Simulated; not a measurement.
# SiBi (built on the sites of a database entry of SnSb): phonon inputs changed

Wanted: the effect of changed and faulty phonon settings on SiBi (built on the sites of a database entry of SnSb).

Program: an electronic-structure code. Level of theory: DFT PBEsol, scalar-relativistic, plane waves, PAW. Results are calculated unless marked as measured.

The structure was built from a prototype and need not be the compound's stable phase.

### Step 1. Set-up

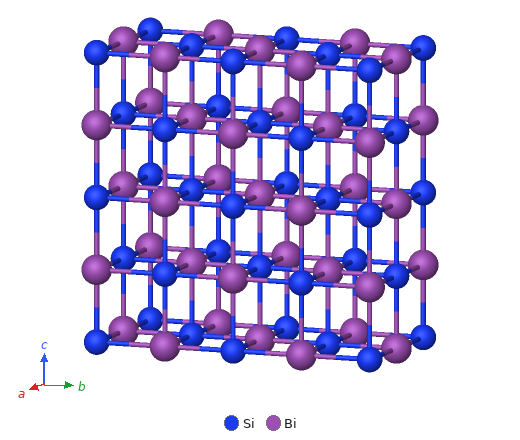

The starting structure, seen slightly off an axis (silicon blue, bismuth purple). 1×2×2 cells are drawn. This picture shows the conventional cell, with its axes. Some periodic images of atoms are drawn too.

### Step 2. Zone-centre response

The cell comes from relaxations at this level that are not shown. The zone centre comes first: it holds the modes that light can see, as far as symmetry allows. No field response is asked, since the mesh shows no gap.

input.yaml

```yaml
crystal:
  lattice:
    - [0.0, 2.8990864878, 2.8990864878]
    - [2.8990864878, 0.0, 2.8990864878]
    - [2.8990864878, 2.8990864878, 0.0]
  atoms:
    - { symbol: Si, position: [0.0, 0.0, 0.0] }
    - { symbol: Bi, position: [0.5, 0.5, 0.5] }
kpoints:
  mp_grid: { grid: [12, 12, 12] }
hamiltonian:
  xc: pbesol
scf:
  occupations: { method: methfessel_paxton, width: 0.15 }
output:
  eigenvalues: true
phonons:
  method: dfpt
```

Started as:

```
dft run input.yaml --threads 4 --pin off --max-ram 7168MiB --backend cpu --events-out ev --progress --plain --runs-dir out
```

Numbers of over 12 decimals in the logs are rounded to 6 here.

Log:

```text
Engine: dft, aarch64-unknown-linux-gnu
Pseudopotentials: kind: paw
Pseudopotential: Si, paw, valence charge 4, recommended cutoff 420 eV (normal), Si.paw
Pseudopotential: Bi, paw, valence charge 15, recommended cutoff 420 eV (normal), Bi.paw
Functional definition: PBEsol
  exchange = pbesol_x
  correlation = pbesol_c
Crystal: 2 atoms, lattice volume = 48.732 Å³
Basis set: ecut = 420 eV, 941 PW (Γ), exchange–correlation on 60×60×60 points (8 copies of the dense FFT grid, shifted against one another)
Bands: 14, of which v1, the nominal top of the filled ones, is band 10 counted from 1 (9 counted from 0)
Symmetry: 48 space group operations
k-points: 163 of 1728 (irreducible under 8 space group operations, time reversal used)
Non-local potential: Si, projectors of the file, l = 0: 2, l = 1: 2, l = 2: 2
Non-local potential: Bi, projectors of the file, l = 0: 2, l = 1: 2, l = 2: 2, l = 3: 2
PAW form: soft (Blöchl's): semilocal exchange-correlation on the pseudo side does not see the compensation charge
PAW frozen core: Si, regenerated for the run's functional, and the local potential with it (the file was generated under x = pbe(κ = 0.804, μ = 0.219515), c = pbe(β = 0.066725))
PAW frozen core: Bi, regenerated for the run's functional, and the local potential with it (the file was generated under x = pbe(κ = 0.804, μ = 0.219515), c = pbe(β = 0.066725))
PAW one-centre angular grid: Si, 110 points (default); XC on 64 Gauss nodes
PAW one-centre angular grid: Bi, 590 points (default); XC on 64 Gauss nodes
Initial density: superposition of atomic densities (neutral atoms: chi_scale 0, normalization atom), corrected by the library's trained network
Initial wavefunctions: pseudopotential atomic-orbital guess
Functional: x = pbesol(κ = 0.804, μ = 0.123457), c = pbesol(β = 0.046)
SCF iter   1: F=—  HF=-12862.744322 eV  |F-HF|=—  |Δ(HF+E_count)|=         —  Δρ=2.30e-3  dr2=4.01e-3  ethr=1.77e-3  ⟨swp⟩=5.6  Hψ=12889  notcnv=0
preconditioner: auto → Kerker (q_TF=auto, 2.332 Å⁻¹)  [metal: Δε(μ)=0.042 eV  Ē_g=18.659 eV  σ=0.150 eV  W_gap=0.23  n_scr=14 (ndim 8)  ℏωp=23.2 eV  f_vac=0.000  D(μ)=1.07/eV (n_scr^D=8)]
SCF iter   2: F=—  HF=-12862.742725 eV  |F-HF|=—  |Δ(HF+E_count)|=   1.60e-3  S|Δr|=    0.00e0  Δρ=1.53e-3  dr2=1.77e-3  ethr=2.11e-5  ⟨swp⟩=1.7  Hψ=3841  notcnv=0
SCF iter   3: F=—  HF=-12862.742400 eV  |F-HF|=—  |Δ(HF+E_count)|=   3.25e-4  S|Δr|=    0.00e0  Δρ=5.49e-4  dr2=9.90e-5  ethr=9.30e-6  ⟨swp⟩=3.0  Hψ=3813  notcnv=0
SCF iter   4: F=—  HF=-12862.742350 eV  |F-HF|=—  |Δ(HF+E_count)|=   4.99e-5  S|Δr|=    0.00e0  Δρ=2.06e-4  dr2=1.94e-5  ethr=5.21e-7  ⟨swp⟩=2.0  Hψ=3255  notcnv=0
SCF iter   5: F=—  HF=-12862.742353 eV  |F-HF|=—  |Δ(HF+E_count)|=   3.81e-6  S|Δr|=    0.00e0  Δρ=8.35e-5  dr2=4.09e-6  ethr=1.02e-7  ⟨swp⟩=2.0  Hψ=3255  notcnv=0
SCF iter   6: F=—  HF=-12862.742360 eV  |F-HF|=—  |Δ(HF+E_count)|=   6.68e-6  S|Δr|=    0.00e0  Δρ=1.27e-5  dr2=1.03e-7  ethr=2.15e-8  ⟨swp⟩=2.2  Hψ=3619  notcnv=0
SCF iter   7: F=—  HF=-12862.742368 eV  |F-HF|=—  |Δ(HF+E_count)|=   7.48e-6  S|Δr|=    0.00e0  Δρ=4.32e-6  dr2=1.05e-8  ethr=5.43e-10  ⟨swp⟩=2.7  Hψ=3776  notcnv=0
SCF iter   8: F=—  HF=-12862.742368 eV  |F-HF|=—  |Δ(HF+E_count)|=   5.24e-9  S|Δr|=    0.00e0  Δρ=8.27e-7  dr2=3.67e-10  ethr=5.50e-11  ⟨swp⟩=2.1  Hψ=3730  notcnv=0
SCF iter   9: F=-12862.742368 eV  HF=-12862.742368 eV  |F-HF|=1.09e-11  |Δ(HF+E_count)|=  2.07e-10  S|Δr|=    0.00e0  Δρ=1.29e-7  dr2=9.27e-12  ethr=1.00e-12  ⟨swp⟩=5.8  Hψ=12344  notcnv=0
SCF 1 converged in 9 iterations: F = -12862.742368 eV  dr2 = 9.27e-12
  greatest PAW one-centre occupation: 0.987 electrons in one spin orbital (limit 2), on the Bi atom at site 1 (counted from 0), in its partial waves of l = 2
DFPT response loops at Γ: preconditioner auto → Kerker (q_TF=auto, 2.332 Å⁻¹) (partly filled bands, converged f_vac=0.000); β = 1.00, the filter's whole step (`scf.mixing.beta` (0.50) is not read by the response loops under this deck's `scf.mixing.preconditioner`; to damp them name `kerker` or `kerker_dos`, under which they read `scf.mixing.beta`, and type it under 1.00, their step now; both keys bind the ground state too); Broyden in place of MSR1
SCF converged after 9 iterations
Stability not checked: this state was not tested for a lower state beside it, because cold or Methfessel-Paxton smearing, or corrected tetrahedra, fill the levels in a way that the test cannot read (fill_not_monotonic; see scf.lower_state_search)
Free energy (F): -12862.742368 eV
Harris-Foulkes:  -12862.742368 eV  (|F-HF|=1.09e-11)
Internal energy: -12862.741746 eV  (E = F + TS)
E sigma→0 (E₀):  -12862.742212 eV
Entropy (-TS):   -0.000622 eV (-0.311 meV/atom)
Fermi energy:    10.112527 eV
--- Per-component energies (eV) ---
  E_band       = -82.888231
  E_kinetic    = 341.819933
  E_local      = -1558.227079  (includes V_loc(G=0)·N_el)
  E_nonlocal   = 588.158063
  E_hartree    = 512.930135
  E_xc         = -204.523614
  E_vxc        = -190.467957  (∫ρ·V_xc dr)
  E_paw        = -11008.577574  (= ΣΔE_a)
  E_vpaw       = -290.031110  (= ΣTr[D̂ρ^β])
  E_aug_tail   = -0.000456  (compensation charges beyond the density's cutoff)
  E_ewald      = -1534.442466
  E_core_change = 0.121313  (= ΣΔE_core)
  E_smearing   = -0.000622  (= −TS)
  E_closure    = -0.000000  (closes the sum)
  Σ components = -12862.742368   (vs F -12862.742368, Δ=0.00e0)
--- Band table (eV; the first three rows and the last of 163) ---
  k-point 0: bands = [... 6 lower, 7.3916, 9.4209, 9.4209, 9.4209, 14.9968, 14.9968, 14.9968, 15.5289]
  k-point 1: bands = [... 6 lower, 6.7514, 9.4270, 9.4270, 9.8395, 14.4794, 14.4794, 14.5675, 15.5143]
  k-point 2: bands = [... 6 lower, 5.5369, 9.4571, 9.4571, 10.4017, 13.5325, 13.5325, 13.8080, 15.6768]
  k-point 162: bands = [... 6 lower, 2.9469, 5.3868, 5.3868, 11.4178, 11.6379, 15.7744, 15.7744, 18.6581]
--- Phonons (Γ-DFPT): 2 representative perturbations + reference, on 163 of 1728 k-points (Σ response iterations 6) ---
  k mesh reduced under 8 symmetry operations, with k and −k counted as one. Each operation leaves every solved perturbation unchanged. A smaller set is not used because it would not reduce the number of displacements times k-points to solve
  ASR residual: 2.565e-4 → 0.000e0 eV/Å²; symmetrization residual: 1.686e-6 eV/Å²
  ASR residual per site (eV/Å²): 5.33e-5 2.56e-4
  Γ frequencies (cm⁻¹): 0.00 0.00 0.00 138.81 138.81 138.81
  non-analytic LO–TO correction: not included (Born effective charges unavailable; polar crystals: no LO–TO splitting at Γ)
```

The job ended after 8.6 s (4 threads of Arm Neoverse V1, shared host; peak memory 0.64 GiB).

This step gave:

* volume per atom: 24.37 Å³
* gap on the k-mesh: 0 eV
* sum-rule residual before enforcement: 2.56e-4 eV/Å²
* point group: m-3m
* highest optical mode at the zone centre (no LO-TO term): 138.8 cm⁻¹
* lowest optical zone-centre mode: 138.8 cm⁻¹

Patterns of degenerate modes are one choice out of their space. The modes at Γ (shares of kinetic energy by element, %):

```csv
mode,frequency (cm⁻¹),symmetry,Si %,Bi %
1,0.0,acoustic,12,88
2,0.0,acoustic,12,88
3,0.0,acoustic,12,88
4,138.8,T1u,88,12
5,138.8,T1u,88,12
6,138.8,T1u,88,12
```

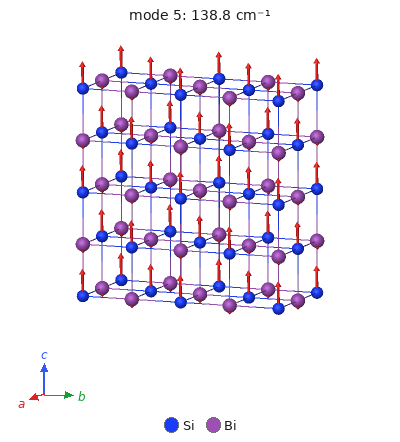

Displacement patterns of mode 5 at Γ; arrows are exaggerated. 1×2×2 conventional cells are drawn. Some periodic images of atoms are drawn too.

Before it was imposed, the acoustic sum rule was missed by 2.6e-4 eV/Å². Small misses are needed for a sound result but don't prove that mesh and cutoff are converged. The lowest optical mode is real, 139 cm⁻¹.

### Step 3. Response at finite wavevector

Stability and thermal properties need the whole zone. Linear response on a 4×4×4 q mesh gives force constants as far as a supercell of that size would.

input.yaml: that of step 2 with these lines changed.

```diff
@@ -18 +18,8 @@
   method: dfpt
+  qmesh: [4, 4, 4]
+  temperatures: { t_max: 1000, t_step: 50 }
+  qpath:
+    path:
+      - [[0.0, 0.0, 0.0], [0.5, 0.0, 0.5], [0.625, 0.25, 0.625]]
+      - [[0.375, 0.375, 0.75], [0.0, 0.0, 0.0], [0.5, 0.5, 0.5], [0.5, 0.25, 0.75], [0.5, 0.0, 0.5]]
+    npoints: 10
```

Log:

```text
[...]
Crystal: 2 atoms, lattice volume = 48.732 Å³
Basis set: ecut = 420 eV, 941 PW (Γ), exchange–correlation on 60×60×60 points (8 copies of the dense FFT grid, shifted against one another)
Bands: 14, of which v1, the nominal top of the filled ones, is band 10 counted from 1 (9 counted from 0)
Symmetry: 48 space group operations
k-points: 72 of 1728
[...]
SCF iter   1: F=—  HF=-12862.744296 eV  |F-HF|=—  |Δ(HF+E_count)|=         —  Δρ=2.31e-3  dr2=4.03e-3  ethr=1.77e-3  ⟨swp⟩=5.5  Hψ=5689  notcnv=0
[...]
SCF iter   9: F=-12862.742368 eV  HF=-12862.742368 eV  |F-HF|=9.09e-12  |Δ(HF+E_count)|=  1.16e-10  S|Δr|=    0.00e0  Δρ=9.89e-8  dr2=5.40e-12  ethr=1.00e-12  ⟨swp⟩=5.8  Hψ=5371  notcnv=0
SCF 1 converged in 9 iterations: F = -12862.742368 eV  dr2 = 5.40e-12
[...]
phonons: the bands overlap, so this run is a metal and interpolates without the dipole-dipole term. If the crystal is really an insulator or semiconductor, its LO-TO splitting is missing
NSCF: frozen V_eff on 72 k-points
WARN: eigensolver did not converge in 6 slots of this pass, the one above among them; of largest residual over every band (k=17): 1 band(s) unlocked (lowest unlocked band 13, counted from 0; max residual 3.83e-4 eV among the unlocked bands, 3.83e-4 eV over every band); of lowest unlocked band (k=1): band 13
[...]
DFPT response loops at q = (0, 0, 0) (fractional): preconditioner auto → Kerker (q_TF=auto, 2.332 Å⁻¹) (partly filled bands, converged f_vac=0.000); β = 1.00, the filter's whole step (`scf.mixing.beta` (0.50) is not read by the response loops under this deck's `scf.mixing.preconditioner`; to damp them name `kerker` or `kerker_dos`, under which they read `scf.mixing.beta`, and type it under 1.00, their step now; both keys bind the ground state too); Broyden in place of MSR1
[...]
SCF converged after 9 iterations
[...]
Free energy (F): -12862.742368 eV
[...]
Internal energy: -12862.741746 eV  (E = F + TS)
E sigma→0 (E₀):  -12862.742212 eV
Entropy (-TS):   -0.000622 eV (-0.311 meV/atom)
Fermi energy:    10.112527 eV
[...]
--- Band table (eV; the first three rows and the last of 72) ---
  k-point 0: bands = [... 6 lower, 7.3916, 9.4209, 9.4209, 9.4209, 14.9968, 14.9968, 14.9968, 15.5289]
  k-point 1: bands = [... 6 lower, 6.7514, 9.4270, 9.4270, 9.8395, 14.4794, 14.4794, 14.5675, 15.5143]
  k-point 2: bands = [... 6 lower, 5.5369, 9.4571, 9.4571, 10.4017, 13.5325, 13.5325, 13.8080, 15.6768]
  k-point 71: bands = [... 6 lower, 2.9469, 5.3868, 5.3868, 11.4178, 11.6379, 15.7744, 15.7744, 18.6581]
--- Phonons (Γ-DFPT): 2 representative perturbations + reference (Σ response iterations 6) ---
  ASR residual: 1.973e-4 → 0.000e0 eV/Å²; symmetrization residual: 3.049e-6 eV/Å²
  ASR residual per site (eV/Å²): 4.28e-5 1.97e-4
  Γ frequencies (cm⁻¹): 0.00 0.00 0.00 138.81 138.81 138.81
--- Phonons (arbitrary-q DFPT): 8 irreducible q on the 4×4×4 mesh ---
  q = [0.0000, 0.0000, 0.0000] (star 1, of the zone-centre solve; hermiticity 3.48e-6, symmetrization 3.44e-12): -0.00 -0.00 0.00 138.81 138.81 138.81
  q = [0.0000, 0.0000, 0.2500] (star 8, 2 solved perturbations on 936 of 1728 k-point pairs; hermiticity 6.15e-7, symmetrization 2.78e-12): 51.83 51.83 68.29 159.23 159.23 200.54
[...]
q = [0.0000, 0.2500, 0.2500] (star 6, 4 solved perturbations in 1608 linear systems a pass and spin channel, the states on 510 of 1728 k-point pairs; hermiticity 1.47e-6, symmetrization 2.13e-13): 27.90 27.90 82.52 131.25 131.25 219.61
[...]
sum rule: each row above includes the acoustic sum rule's correction from the zone centre's row sums; it moved no ω² by more than (0.64 cm⁻¹)²
  mesh force constants: q→R imaginary residual 3.72e-18; ASR residual 1.973e-4 → 0.000e0 eV/Å²; symmetrization residual 2.665e-15 eV/Å²
  interpolated dispersion: 62 rows × 6 modes
  density of states and harmonic sums: on the 20×20×20 q-mesh, interpolated from the force constants of a 4×4×4 supercell (no non-analytic term)
  largest difference from the sums on the solved wave vectors: F 1.10e-2 eV, S 1.50e-5 and C_V 4.01e-6 eV/K
  zero-point energy: 0.046522 eV/cell   skipped modes (ω ≤ 0): 3   left out of the sums: 6.25e-5 of the cell's modes: C_V's classical limit lies that fraction below 3 k_B per atom; for a crystal, a wire or a layer, F and S can be off by more, and a phonons.interpolated_qmesh denser along its periods is the remedy for the sampling
```

It took 4.3 min on 4 threads; peak memory 2.9 GiB.

This step gave:

```
sum-rule residual before enforcement                       : 1.97e-4 eV/Å²
lowest frequency on the path                               : 0 cm⁻¹
highest frequency on the path or at a solved wavevector    : 254.4 cm⁻¹
mean frequency                                             : 125.1 cm⁻¹
Debye temperature (second moment)                          : 263 K
logarithmic mean frequency                                 : 105.3 cm⁻¹
lowest mode on the q mesh (acoustic modes at Γ apart)      : 26.72 cm⁻¹
zero-point energy per atom                                 : 23.26 meV
heat capacity at 300 K                                     : 24.02 J/(mol atoms K)
vibrational entropy at 300 K                               : 42.45 J/(mol atoms K)
edges of the widest gap between branches, on path and mesh : 97.5, 124 cm⁻¹
```

Frequencies (cm⁻¹) solved at each irreducible wavevector; negative means imaginary. Frequencies by wavevector, by row:

```csv
q in reciprocal lattice units,star,mode 1,mode 2,mode 3,mode 4,mode 5,mode 6
0 0 0,1,0,0,0,138.8,138.8,138.8
0 0 0.25,8,51.8,51.8,68.3,159.2,159.2,200.5
0 0 -0.5,4,78.7,78.7,97.5,219.2,219.2,254.4
0 0.25 0.25,6,27.9,27.9,82.5,131.2,131.2,219.6
0 0.25 -0.5,24,61.1,67.3,73.4,188.6,191.3,205.6
0 0.25 -0.25,12,46.3,77.6,87.6,158.6,210.1,228.9
0 -0.5 -0.5,3,26.7,26.7,48.8,124.1,124.1,172.9
0.25 -0.5 -0.25,6,45.3,45.3,77.3,168.8,168.8,209.4
```

Symmetry leaves 8 wavevectors to solve. The lowest mode among them, the acoustic zeros apart, lies at q = (0, -0.5, -0.5) and is real, 26.7 cm⁻¹.

### Step 4. Test: a path without a q mesh

The change under test: a path without a q mesh. Against the base run the input also has a cap on SCF iterations.

input.yaml, the sections that differ from step 3:

```yaml
scf:
  occupations: { method: methfessel_paxton, width: 0.15 }
  max_iter: 70
phonons:
  method: dfpt
  qpath: { path: [[0, 0, 0], [0.5, 0, 0]], npoints: 10 }
# crystal, kpoints, hamiltonian, output: as in step 3
```

Log:

```text
Error: invalid value for `phonons.qpath`: set with method: dfpt but no qmesh — the dispersion is interpolated from the force constants that qmesh's solves give; without qmesh the run has at most the zone centre's force constants, and it interpolates nothing from them; set qmesh ([4, 4, 4], say), the mesh of wave vectors that is solved, alongside qpath
```

The job ended after 0.01 s (4 threads; peak memory 0.15 GiB).

The input was rejected at the start.

The program's message: “Error: invalid value for `phonons.qpath`: set with method: dfpt but no qmesh — the dispersion is interpolated from the force constants that qmesh's solves give; without qmesh the run has at most the z …”

The fault put into the input: a path without a q mesh.

(Part 1 of 2 ends here.)

[Logs are printed without paths, hosts, clocks, repeated set-up lines and the standing remarks that a program may print on its own settings, such as how far it seeks lower states.]

[Hosts, paths, dates, database ids (printed as entryN), source tags and the programs' standing remarks are cut or masked in the printed files.]
